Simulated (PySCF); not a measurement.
# C2H7ClSi2: core binding energies at several levels of theory

Aim: compute the core binding energies of C2H7ClSi2 (`ClC1[SiH2]C[SiH2]1`) at several levels, and see how far they spread and what each costs.

Computed with PySCF 2.14.0, with density-fitted response routines of our own, on a single molecule in the gas phase. Atoms are numbered from 0 throughout.

## Step 1: Starting geometry

12 atoms, charge 0, multiplicity 1; geometry from: GFN2-xTB. The atoms were then displaced at random by about 0.01 Å, so the start is not that level's minimum.

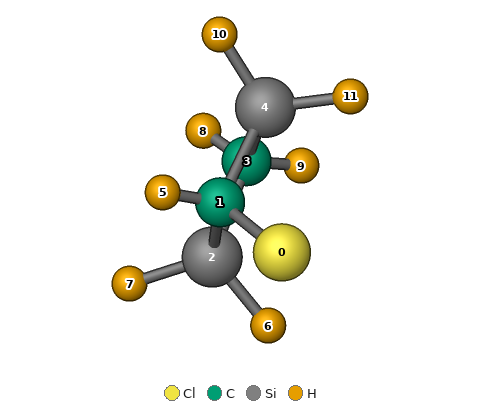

The starting geometry (chlorine yellow, carbon teal, silicon grey, hydrogen amber), atoms numbered; sticks join atoms by distance.

## Step 2: Optimising the geometry at PBE0-D3(BJ)/def2-SVP

What the job is given:

```
{"job": {"xc": "PBE0", "basis": "def2-SVP", "d3": "d3bj", "grid": 1, "shake": 0.01, "kind": "geom"}, "charge": 0, "multiplicity": 1}
Cl    -0.200910    -2.759560     0.362550
C     -0.011190    -1.179140    -0.501940
Si     1.366080    -0.035240     0.197070
C      0.066460     1.322880     0.351830
Si    -1.387820     0.133630    -0.185510
H      0.118210    -1.444260    -1.548370
H      1.930190    -0.509010     1.477630
H      2.472560     0.251130    -0.756880
H      0.176830     2.167170    -0.298110
H     -0.079240     1.741440     1.360120
H     -2.123840     0.527190    -1.373160
H     -2.287630    -0.244500     0.905740
```

Run with:

```sh
$ OMP_NUM_THREADS=1 python probes_run.py task.json out
```

This one command runs all jobs of the session in turn.

Output:

```text
step   0  E = -1118.72687209  max force = 0.039374
step   1  E = -1118.72518823  max force = 0.029404
step   2  E = -1118.73118450  max force = 0.010075
step   3  E = -1118.73232059  max force = 0.002232
step   4  E = -1118.73241283  max force = 0.000931
step   5  E = -1118.73244052  max force = 0.000849
step   6  E = -1118.73248380  max force = 0.001251
step   7  E = -1118.73251212  max force = 0.000916
step   8  E = -1118.73254438  max force = 0.000762
step   9  E = -1118.73259555  max force = 0.001177
step  10  E = -1118.73271337  max force = 0.002790
step  11  E = -1118.73289767  max force = 0.003379
step  12  E = -1118.73317955  max force = 0.002637
step  13  E = -1118.73336066  max force = 0.001938
step  14  E = -1118.73346929  max force = 0.001269
step  15  E = -1118.73350562  max force = 0.000978
step  16  E = -1118.73351479  max force = 0.000375
optimisation converged
```

Run time: 2.6 min. Hardware: 1 thread of Arm Neoverse N1, shared host; peak memory 0.52 GiB.

Step by step: (the energy doesn't fall at every step)

| step | energy from step 0 (eV) | largest force component (eV/Å) |
| --- | --- | --- |
| 0 | 0.0000 | 2.0247 |
| 1 | 0.0458 | 1.5120 |
| 2 | -0.1173 | 0.5181 |
| 3 | -0.1483 | 0.1148 |
| 4 | -0.1508 | 0.0479 |
| 5 | -0.1515 | 0.0437 |
| 6 | -0.1527 | 0.0643 |
| 7 | -0.1535 | 0.0471 |
| 8 | -0.1544 | 0.0392 |
| 9 | -0.1557 | 0.0605 |
| 10 | -0.1589 | 0.1435 |
| 11 | -0.1640 | 0.1738 |
| 12 | -0.1716 | 0.1356 |
| 13 | -0.1766 | 0.0997 |
| 14 | -0.1795 | 0.0653 |
| 15 | -0.1805 | 0.0503 |
| 16 | -0.1808 | 0.0193 |

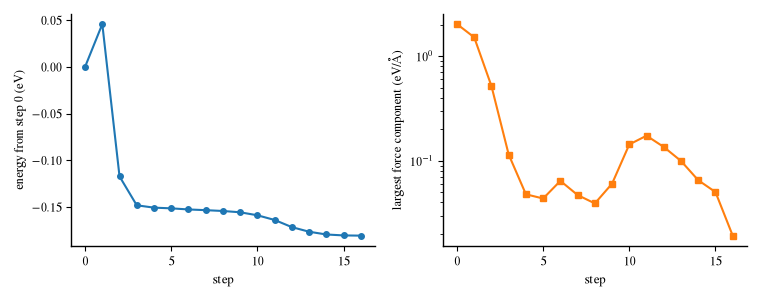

Energy and force, step by step.

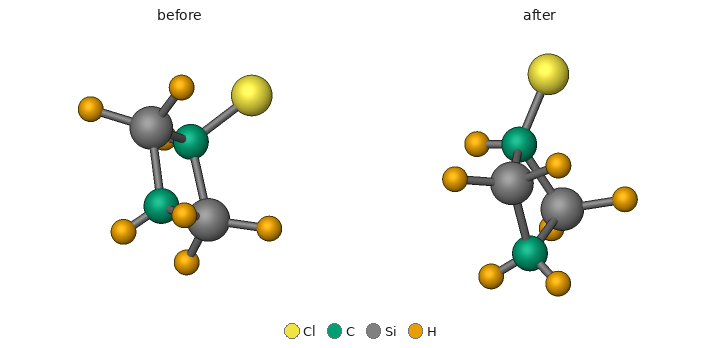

The geometry before (left) and after (right).

Distances of close pairs at the start and the end, largest changes first:

| bond | before (Å) | after (Å) | change (Å) |
| --- | --- | --- | --- |
| C3–Si4 | 1.954 | 1.903 | -0.051 |
| Si4–H10 | 1.452 | 1.495 | +0.043 |
| Cl0–C1 | 1.811 | 1.778 | -0.033 |
| C3–H8 | 1.071 | 1.102 | +0.031 |
| Si4–H11 | 1.464 | 1.492 | +0.028 |
| Si2–C3 | 1.886 | 1.904 | +0.018 |
| C1–H5 | 1.087 | 1.104 | +0.017 |
| C1–Si4 | 1.928 | 1.913 | -0.016 |

The final coordinates are the input of the step that follows.

| at the end point | value |
| --- | --- |
| point group (found at 0.08 Å tolerance) | Cs |
| rotational constants (GHz, main isotopes) | 3.880, 1.775, 1.304 |
| dipole moment (D) | 2.26 |

## Step 3: Core-electron binding energies: SCAN, X2C

What the job is given:

```
{"job": {"kind": "xps"}, "charge": 0, "multiplicity": 1}
Cl     1.599403    -2.405579     0.302366
C      0.866429    -0.922632    -0.349840
Si     0.916098     0.711875     0.643267
C     -0.818814     1.128150    -0.020671
Si    -1.034566    -0.721189    -0.414453
H      1.285517    -0.745622    -1.355612
H      0.893233     0.440748     2.109986
H      2.025735     1.658703     0.316138
H     -0.773587     1.741446    -0.935551
H     -1.532681     1.588732     0.676625
H     -1.703555    -1.083781    -1.701187
H     -1.677198    -1.453548     0.715239
```

Level: delta-SCF UKS SCAN, pcX-2 on the ionised atom, pcseg-1 elsewhere, spin-free X2C.

Output:

```text
ground state, core basis on atom 0 (Cl), 159 functions
  cycle   1  E = -1122.07406715  |g| = 4.86e-01
  cycle   2  E = -1122.00868859  |g| = 6.52e-01
  cycle   3  E = -1122.13285772  |g| = 9.40e-02
  cycle   4  E = -1122.13508352  |g| = 4.89e-02
  cycle   5  E = -1122.13559020  |g| = 1.05e-02
  cycle   6  E = -1122.13561586  |g| = 5.45e-03
  cycle   7  E = -1122.13562209  |g| = 8.63e-04
  cycle   8  E = -1122.13562231  |g| = 2.34e-04
  E(ground) = -1122.19122717 Eh
hole in Cl 1s of atom 0
  cycle   1  E = -1016.94381414  |g| = 5.47e+00
  cycle   2  E = -1016.04387953  |g| = 2.49e+00
  cycle   3  E = -1006.70753603  |g| = 3.42e+00
  cycle   4  E = -1018.08249564  |g| = 4.52e-01
  cycle   5  E = -1018.05372282  |g| = 5.17e-01
  cycle   6  E = -1018.18955815  |g| = 5.48e-02
  cycle   7  E = -1018.19073772  |g| = 3.81e-02
  cycle   8  E = -1018.19144937  |g| = 1.19e-02
  cycle   9  E = -1018.19153146  |g| = 2.63e-03
  cycle  10  E = -1018.19153702  |g| = 7.80e-04
  cycle  11  E = -1018.19153649  |g| = 1.34e-04
  E(ion) = -1018.25460837 Eh   <S^2> = 0.7526   hole on atom = 1.000   binding energy = 2828.259 eV
hole in Cl 2p of atom 0
  cycle   1  E = -1114.07857278  |g| = 1.70e+00
  cycle   2  E = -1112.68841266  |g| = 1.73e+00
  cycle   3  E = -1113.88267794  |g| = 1.02e+00
  cycle   4  E = -1114.51664737  |g| = 2.10e-01
  cycle   5  E = -1114.53776032  |g| = 1.40e-01
  cycle   6  E = -1114.54701410  |g| = 3.40e-02
  cycle   7  E = -1114.54754939  |g| = 1.59e-02
  cycle   8  E = -1114.54769153  |g| = 4.06e-03
  cycle   9  E = -1114.54770247  |g| = 6.18e-04
  cycle  10  E = -1114.54770026  |g| = 2.47e-04
  E(ion) = -1114.61108079 Eh   <S^2> = 0.7519   hole on atom = 1.001   binding energy = 206.266 eV
  2p3/2 = 205.663 eV   2p1/2 = 207.318 eV
ground state, core basis on atom 1 (C), 148 functions
  cycle   1  E = -1121.95446945  |g| = 5.69e-02
  cycle   2  E = -1121.95444372  |g| = 1.70e-02
  cycle   3  E = -1121.95439700  |g| = 2.13e-02
  cycle   4  E = -1121.95453095  |g| = 3.93e-03
  cycle   5  E = -1121.95453860  |g| = 4.20e-04
  E(ground) = -1122.02317048 Eh
hole in C 1s of atom 1
  cycle   1  E = -1110.66599254  |g| = 1.52e+00
  cycle   2  E = -1108.84270154  |g| = 2.32e+00
  cycle   3  E = -1111.11766007  |g| = 5.21e-01
  cycle   4  E = -1111.21518641  |g| = 2.80e-01
  cycle   5  E = -1111.25657095  |g| = 1.11e-01
  cycle   6  E = -1111.26306427  |g| = 1.47e-02
  cycle   7  E = -1111.26322477  |g| = 6.86e-03
  cycle   8  E = -1111.26327182  |g| = 2.83e-03
  cycle   9  E = -1111.26329097  |g| = 1.73e-03
  cycle  10  E = -1111.26329216  |g| = 6.42e-04
  cycle  11  E = -1111.26329275  |g| = 1.88e-04
  E(ion) = -1111.32826180 Eh   <S^2> = 0.7778   hole on atom = 1.000   binding energy = 291.023 eV
ground state, core basis on atom 2 (Si), 159 functions
  cycle   1  E = -1122.04640972  |g| = 2.87e-01
  cycle   2  E = -1122.04645829  |g| = 3.64e-02
  cycle   3  E = -1122.04639849  |g| = 3.05e-02
  cycle   4  E = -1122.04655991  |g| = 9.73e-03
  cycle   5  E = -1122.04658585  |g| = 1.60e-03
  cycle   6  E = -1122.04658527  |g| = 2.33e-04
  E(ground) = -1122.07439324 Eh
hole in Si 1s of atom 2
  cycle   1  E = -1053.11088252  |g| = 4.35e+00
  cycle   2  E = -1052.85326956  |g| = 2.29e+00
  cycle   3  E = -1053.56609026  |g| = 9.38e-01
  cycle   4  E = -1054.12630647  |g| = 2.93e-01
  cycle   5  E = -1054.16856252  |g| = 1.37e-01
  cycle   6  E = -1054.17702988  |g| = 5.72e-02
  cycle   7  E = -1054.17881617  |g| = 8.85e-03
  cycle   8  E = -1054.17886215  |g| = 2.88e-03
  cycle   9  E = -1054.17886830  |g| = 7.66e-04
  cycle  10  E = -1054.17886675  |g| = 2.46e-04
  E(ion) = -1054.21383221 Eh   <S^2> = 0.7526   hole on atom = 1.000   binding energy = 1846.580 eV
hole in Si 2p of atom 2
  cycle   1  E = -1117.76993376  |g| = 1.24e+00
  cycle   2  E = -1117.40501563  |g| = 1.27e+00
  cycle   3  E = -1118.02664710  |g| = 3.28e-01
  cycle   4  E = -1118.09832002  |g| = 9.03e-02
  cycle   5  E = -1118.10145009  |g| = 5.60e-02
  cycle   6  E = -1118.10315850  |g| = 1.20e-02
  cycle   7  E = -1118.10323387  |g| = 4.07e-03
  cycle   8  E = -1118.10324257  |g| = 1.30e-03
  cycle   9  E = -1118.10324409  |g| = 5.24e-04
  cycle  10  E = -1118.10324491  |g| = 2.45e-04
  E(ion) = -1118.14157376 Eh   <S^2> = 0.7527   hole on atom = 1.002   binding energy = 107.017 eV
  2p3/2 = 106.804 eV   2p1/2 = 107.427 eV
ground state, core basis on atom 3 (C), 148 functions
  cycle   1  E = -1121.95239875  |g| = 6.08e-02
  cycle   2  E = -1121.95235746  |g| = 2.77e-02
  cycle   3  E = -1121.95245285  |g| = 2.13e-02
  cycle   4  E = -1121.95257970  |g| = 4.97e-03
  cycle   5  E = -1121.95258348  |g| = 4.38e-04
  E(ground) = -1122.02187869 Eh
hole in C 1s of atom 3
  cycle   1  E = -1110.70929633  |g| = 1.51e+00
  cycle   2  E = -1109.88412873  |g| = 1.89e+00
  cycle   3  E = -1111.24254018  |g| = 3.46e-01
  cycle   4  E = -1111.29067424  |g| = 1.17e-01
  cycle   5  E = -1111.29804865  |g| = 3.82e-02
  cycle   6  E = -1111.29885129  |g| = 5.52e-03
  cycle   7  E = -1111.29887070  |g| = 2.97e-03
  cycle   8  E = -1111.29887639  |g| = 1.56e-03
  cycle   9  E = -1111.29887568  |g| = 5.68e-04
  cycle  10  E = -1111.29887728  |g| = 1.19e-04
  E(ion) = -1111.36611089 Eh   <S^2> = 0.7686   hole on atom = 1.000   binding energy = 289.958 eV
```

It took 66 s on 1 thread of Arm Neoverse N1, shared host; peak memory 0.53 GiB.

The holes in one table. −ε is the ground-state orbital energy:

| hole | stands for | environment | ΔSCF (eV; 2p as the shell's mean) | −ε (eV) | ⟨S²⟩ |
| --- | --- | --- | --- | --- | --- |
| Cl1s on Cl0 | Cl0 | chlorine bonded to C | 2828.26 | 2763.4 | 0.753 |
| Cl2p on Cl0 | Cl0 | chlorine bonded to C | 206.21 | 193.2 | 0.752 |
| C1s on C1 | C1 | sp3 CH bonded to Cl and 2 Si | 291.02 | 274.8 | 0.778 |
| Si1s on Si2 | Si2, Si4 | silicon bonded to 2 C, 2 H, in a 4-membered ring | 1846.58 | 1793.6 | 0.753 |
| Si2p on Si2 | Si2, Si4 | silicon bonded to 2 C, 2 H, in a 4-membered ring | 107.01 | 96.4 | 0.753 |
| C1s on C3 | C3 | sp3 CH2 bonded to 2 Si | 289.96 | 273.6 | 0.769 |

Each hole run stands for the others of its class of like atoms.

With the spin-orbit splitting: Cl0 2p3/2 205.66, 2p1/2 207.32 eV; Si2 2p3/2 106.80, 2p1/2 107.43 eV. The table gives each 2p level as the mean over the whole 2p shell (two parts 2p3/2, one part 2p1/2), which differs a little from the single hole in the log.

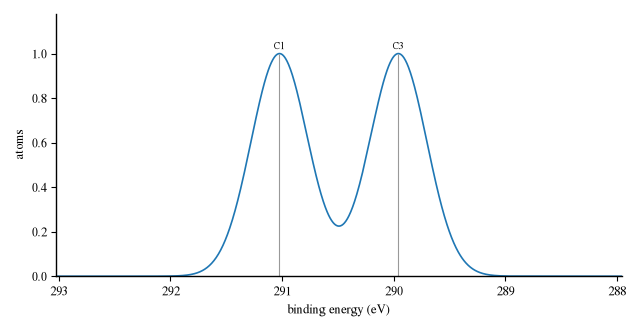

The C1s photoelectron lines, weighted by the number of atoms. Lines are broadened to a width of 0.60 eV (Gaussian).

## Step 4: Core holes by ΔSCF: B3LYP, X2C

Settings changed since step 3:

```diff
@@ -1,2 +1,2 @@
-{"job": {"kind": "xps"}, "charge": 0, "multiplicity": 1}
+{"job": {"kind": "xps", "xc": "B3LYP"}, "charge": 0, "multiplicity": 1}
 Cl     1.599403    -2.405579     0.302366
```

Level: delta-SCF UKS B3LYP, pcX-2 on the ionised atom, pcseg-1 elsewhere, spin-free X2C.

Output:

```text
ground state, core basis on atom 0 (Cl), 159 functions
  cycle   1  E = -1122.15485397  |g| = 3.99e-01
  cycle   2  E = -1122.13586744  |g| = 4.73e-01
  cycle   3  E = -1122.19600182  |g| = 5.83e-02
  cycle   4  E = -1122.19687349  |g| = 2.60e-02
  cycle   5  E = -1122.19703189  |g| = 3.99e-03
  cycle   6  E = -1122.19703234  |g| = 2.28e-03
  cycle   7  E = -1122.19703366  |g| = 5.54e-04
  cycle   8  E = -1122.19703510  |g| = 5.05e-05
  E(ground) = -1122.19668965 Eh
hole in Cl 1s of atom 0
  cycle   1  E = -1017.09604648  |g| = 5.52e+00
  cycle   2  E = -1016.25817847  |g| = 2.47e+00
  cycle   3  E = -1010.25199257  |g| = 3.10e+00
  cycle   4  E = -1018.26243183  |g| = 3.96e-01
  cycle   5  E = -1018.26326276  |g| = 4.15e-01
  cycle   6  E = -1018.34564823  |g| = 3.98e-02
  cycle   7  E = -1018.34663169  |g| = 2.35e-02
  cycle   8  E = -1018.34687904  |g| = 8.52e-03
  cycle   9  E = -1018.34692277  |g| = 1.00e-03
  cycle  10  E = -1018.34692407  |g| = 3.18e-04
  E(ion) = -1018.34648500 Eh   <S^2> = 0.7513   hole on atom = 1.000   binding energy = 2825.908 eV
hole in Cl 2p of atom 0
  cycle   1  E = -1114.16155818  |g| = 1.66e+00
  cycle   2  E = -1114.12602871  |g| = 1.28e+00
  cycle   3  E = -1114.57586863  |g| = 2.94e-01
  cycle   4  E = -1114.61571470  |g| = 1.46e-01
  cycle   5  E = -1114.62688113  |g| = 3.98e-02
  cycle   6  E = -1114.62765380  |g| = 7.63e-03
  cycle   7  E = -1114.62768965  |g| = 2.39e-03
  cycle   8  E = -1114.62769344  |g| = 9.17e-04
  cycle   9  E = -1114.62769325  |g| = 1.12e-04
  E(ion) = -1114.62730967 Eh   <S^2> = 0.7529   hole on atom = 1.001   binding energy = 205.973 eV
  2p3/2 = 205.255 eV   2p1/2 = 206.913 eV
ground state, core basis on atom 1 (C), 148 functions
  cycle   1  E = -1122.01328091  |g| = 4.29e-02
  cycle   2  E = -1122.01318579  |g| = 2.57e-02
  cycle   3  E = -1122.01323408  |g| = 2.19e-02
  cycle   4  E = -1122.01335888  |g| = 1.45e-03
  cycle   5  E = -1122.01335984  |g| = 1.25e-04
  E(ground) = -1122.01293866 Eh
hole in C 1s of atom 1
  cycle   1  E = -1110.73168787  |g| = 1.53e+00
  cycle   2  E = -1109.62301455  |g| = 2.11e+00
  cycle   3  E = -1111.25911561  |g| = 3.62e-01
  cycle   4  E = -1111.31133650  |g| = 1.39e-01
  cycle   5  E = -1111.32175086  |g| = 2.37e-02
  cycle   6  E = -1111.32206125  |g| = 5.97e-03
  cycle   7  E = -1111.32208029  |g| = 2.59e-03
  cycle   8  E = -1111.32208657  |g| = 1.21e-03
  cycle   9  E = -1111.32208716  |g| = 3.82e-04
  E(ion) = -1111.32170679 Eh   <S^2> = 0.7637   hole on atom = 1.000   binding energy = 290.923 eV
ground state, core basis on atom 2 (Si), 159 functions
  cycle   1  E = -1122.07907863  |g| = 1.65e-01
  cycle   2  E = -1122.07904321  |g| = 4.64e-02
  cycle   3  E = -1122.07897759  |g| = 4.09e-02
  cycle   4  E = -1122.07935733  |g| = 1.07e-02
  cycle   5  E = -1122.07938520  |g| = 1.17e-03
  cycle   6  E = -1122.07938670  |g| = 1.46e-04
  E(ground) = -1122.07914627 Eh
hole in Si 1s of atom 2
  cycle   1  E = -1053.18107663  |g| = 4.39e+00
  cycle   2  E = -1053.30597420  |g| = 2.12e+00
  cycle   3  E = -1053.95273047  |g| = 7.21e-01
  cycle   4  E = -1054.23433155  |g| = 2.34e-01
  cycle   5  E = -1054.26692219  |g| = 6.19e-02
  cycle   6  E = -1054.26852419  |g| = 2.73e-02
  cycle   7  E = -1054.26890743  |g| = 5.69e-03
  cycle   8  E = -1054.26892669  |g| = 1.29e-03
  cycle   9  E = -1054.26892796  |g| = 4.67e-04
  E(ion) = -1054.26872613 Eh   <S^2> = 0.7520   hole on atom = 1.000   binding energy = 1845.216 eV
hole in Si 2p of atom 2
  cycle   1  E = -1117.81001617  |g| = 1.23e+00
  cycle   2  E = -1117.68828154  |g| = 1.10e+00
  cycle   3  E = -1118.11575896  |g| = 2.19e-01
  cycle   4  E = -1118.14567016  |g| = 6.45e-02
  cycle   5  E = -1118.14763572  |g| = 3.12e-02
  cycle   6  E = -1118.14815261  |g| = 5.77e-03
  cycle   7  E = -1118.14816999  |g| = 1.43e-03
  cycle   8  E = -1118.14817172  |g| = 7.14e-04
  cycle   9  E = -1118.14817189  |g| = 2.53e-04
  E(ion) = -1118.14796630 Eh   <S^2> = 0.7531   hole on atom = 1.002   binding energy = 106.973 eV
  2p3/2 = 106.758 eV   2p1/2 = 107.377 eV
ground state, core basis on atom 3 (C), 148 functions
  cycle   1  E = -1122.01233895  |g| = 4.39e-02
  cycle   2  E = -1122.01231359  |g| = 2.08e-02
  cycle   3  E = -1122.01237158  |g| = 1.60e-02
  cycle   4  E = -1122.01244005  |g| = 2.66e-03
  cycle   5  E = -1122.01244377  |g| = 1.88e-04
  E(ground) = -1122.01215997 Eh
hole in C 1s of atom 3
  cycle   1  E = -1110.77619404  |g| = 1.52e+00
  cycle   2  E = -1110.13271898  |g| = 1.81e+00
  cycle   3  E = -1111.32462768  |g| = 2.71e-01
  cycle   4  E = -1111.35486273  |g| = 7.06e-02
  cycle   5  E = -1111.35737182  |g| = 2.41e-02
  cycle   6  E = -1111.35767745  |g| = 6.84e-03
  cycle   7  E = -1111.35770050  |g| = 2.51e-03
  cycle   8  E = -1111.35770670  |g| = 5.70e-04
  cycle   9  E = -1111.35770657  |g| = 1.74e-04
  E(ion) = -1111.35746498 Eh   <S^2> = 0.7605   hole on atom = 1.000   binding energy = 289.929 eV
```

Wall time 87 s (1 thread of Arm Neoverse N1, shared host); peak memory 0.61 GiB.

The holes in one table. −ε is the ground-state orbital energy:

| hole | stands for | environment | ΔSCF (eV; 2p as the shell's mean) | −ε (eV) | ⟨S²⟩ |
| --- | --- | --- | --- | --- | --- |
| Cl1s on Cl0 | Cl0 | chlorine bonded to C | 2825.91 | 2771.8 | 0.751 |
| Cl2p on Cl0 | Cl0 | chlorine bonded to C | 205.81 | 196.0 | 0.753 |
| C1s on C1 | C1 | sp3 CH bonded to Cl and 2 Si | 290.92 | 278.1 | 0.764 |
| Si1s on Si2 | Si2, Si4 | silicon bonded to 2 C, 2 H, in a 4-membered ring | 1845.22 | 1803.2 | 0.752 |
| Si2p on Si2 | Si2, Si4 | silicon bonded to 2 C, 2 H, in a 4-membered ring | 106.96 | 99.1 | 0.753 |
| C1s on C3 | C3 | sp3 CH2 bonded to 2 Si | 289.93 | 276.8 | 0.761 |

Each hole run stands for the others of its class of like atoms.

With the spin-orbit splitting: Cl0 2p3/2 205.25, 2p1/2 206.91 eV; Si2 2p3/2 106.76, 2p1/2 107.38 eV. The table gives each 2p level as the mean over the whole 2p shell (two parts 2p3/2, one part 2p1/2), which differs a little from the single hole in the log.

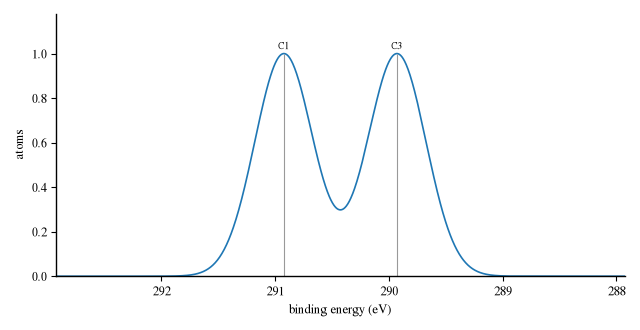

The C1s photoelectron lines, weighted by the number of atoms. Lines are broadened to a width of 0.60 eV (Gaussian).

(Part 1 of 4 ends here.)
